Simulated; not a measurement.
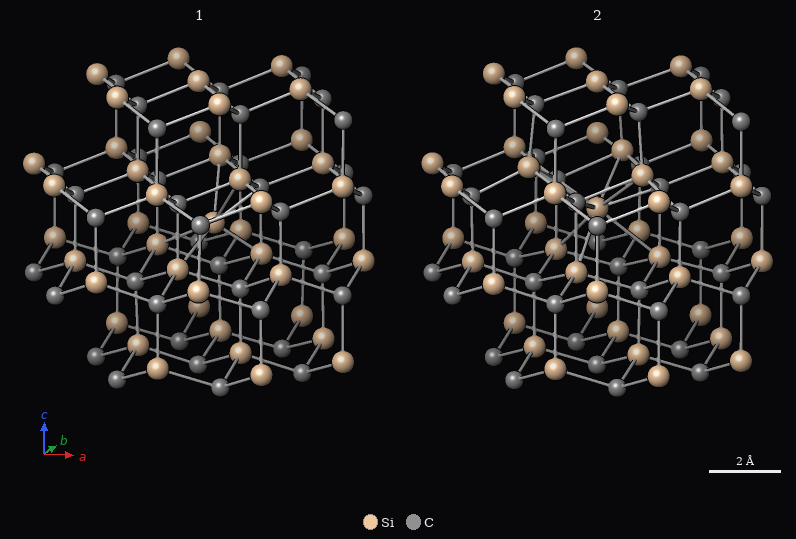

Two geometries of a defect cell of composition Si₄₉C₄₈, drawn at one scale. One is the start of a relaxation, the other its converged end. A ball-and-stick model of the atoms within 5.8 Å of the atom that moves most (axes of the cell of the calculation (origin shifted)), seen slightly off an axis.

These are results of DFT, PBEsol, PAW, plane waves, not measurements. Settings: plane-wave cutoff 420 eV; k-point mesh 1 × 1 × 1; mesh shifted by (0.25, 0.25, 0.25); no spin polarisation; atoms relaxed in a fixed cell; force threshold 0.03 eV/Å; at most 80 steps.

Question: Which of the two is the end point?

Answer: Structure 2 is the relaxed one. A Si atom moves most: 0.60 Å along [−2 −1 2]. Largest moves by element: Si 0.60 Å, C 0.10 Å. The cell stays as it was. Among the contacts that change: Si–Si 1.669 → 2.324 Å, C–Si 2.265 → 2.759 Å, C–Si 2.256 → 1.837 Å, Si–Si 3.097 → 3.483 Å. New bonds form: C–Si (2.26 → 1.84 Å). Bond angles that change, for instance: Si–Si–Si 151.9° → 173.5°, Si–Si–Si 105.0° → 83.5°, Si–Si–Si 103.5° → 83.7°. After 8 geometry steps the energy has fallen by 7.914 eV per cell of the calculation. Largest force component: 19 eV/Å at the start, 0.021 eV/Å at the end. The run took 12 s on 1 × NVIDIA H100 80GB HBM3 with 2 threads of AMD EPYC 7R13 Processor, peak memory 1.4 GiB.
